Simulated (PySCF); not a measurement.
**C6H13ClSi2 (charge −1, doublet): density, localisation and related maps**

Input file:

```
{"job": {"kind": "sp", "xc": "PBE0", "basis": "ma-def2-SVP", "d3": "d3bj", "grid": 2}, "charge": -1, "multiplicity": 2}
C      4.529874     0.204716    -0.193259
Si     3.015514    -0.907730     0.146826
C      1.519204     0.032604    -0.240012
C      0.414307     0.567081     0.043728
Si    -1.094367     1.433643    -0.436165
Cl    -1.207517     3.144582     0.815030
C     -2.584968     0.305972     0.005093
C     -2.551147    -0.931465    -0.880259
C     -2.589567    -0.099239     1.472939
H      4.673404     0.933024     0.600997
H      5.442788    -0.383363    -0.267402
H      4.416485     0.754657    -1.123191
H      3.357756    -1.538135     1.467059
H      3.081233    -2.071260    -0.785229
H     -1.574759     2.123522    -1.678492
H     -3.524475     0.837782    -0.197644
H     -2.577376    -0.650122    -1.932145
H     -3.396887    -1.595088    -0.680442
H     -1.630609    -1.485449    -0.706244
H     -1.676502    -0.641059     1.714332
H     -3.443815    -0.741077     1.708708
H     -2.640216     0.783944     2.107647
```

Run with:

```sh
OMP_NUM_THREADS=1 python redox_run.py task.json out
```

Geometry: GFN2-xTB.

The calculation used PySCF, DFT single point, gas phase, functional PBE0.

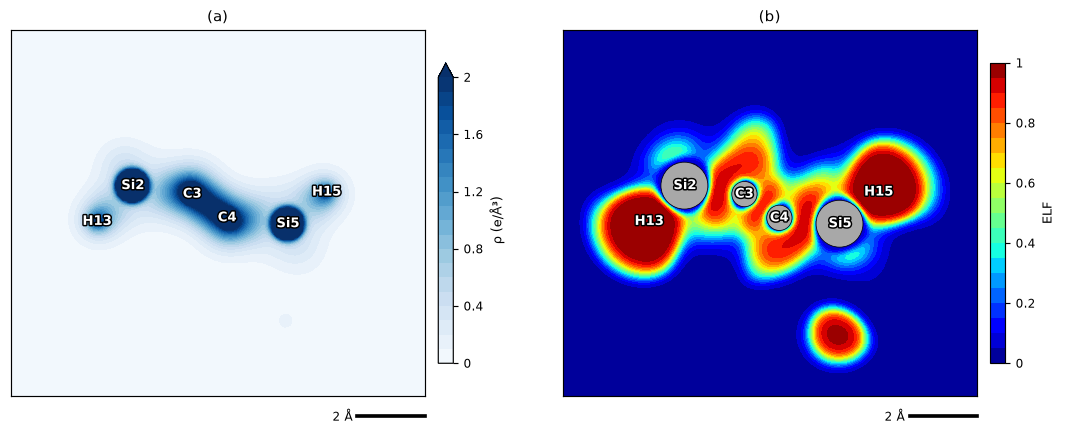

Figure 1. (a) electron density; (b) ELF on the plane of atoms Si2, C3 and C4. Grey discs cover the atomic cores in the ELF map.

Read the bonding off the picture.

- The section cuts through Si, C and H sites.
- C–C (1.26 Å): ρ at the midpoint is about 2.5 e/Å³; the ELF peaks at about 0.90 between the atoms: a multiple bond.
- C–Si (1.80 Å): ρ at the midpoint is about 0.98 e/Å³; the ELF peaks at about 0.95 between the atoms: a shared electron pair.
- Si–H (1.50 Å): the density is about 0.73 e/Å³ at the midpoint; the ELF climbs to about 1 towards the hydrogen, as it does in any bond to H.

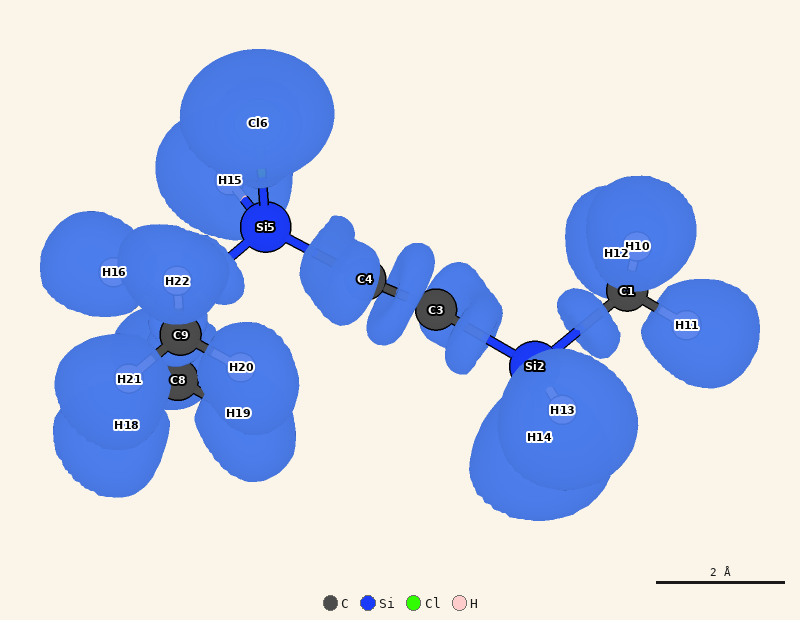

Figure 2. Isosurface of the ELF at 0.8 (blue), seen across its widest extent. Core shells and regions of very low density are left out.

Where are the electrons localised?

The surface consists of three regions between bonded C–C atoms (shared pairs), four regions between bonded C–Si atoms (shared pairs), 13 regions around hydrogen nuclei and one region on Cl in which the atom's valence shell and bonds are merged.

Timing: the PySCF run behind this (22 atoms in its input) needed 67 s of wall time on one thread of Arm Neoverse V2, with a peak memory of 0.83 GiB. The host was shared, so the time is rough.
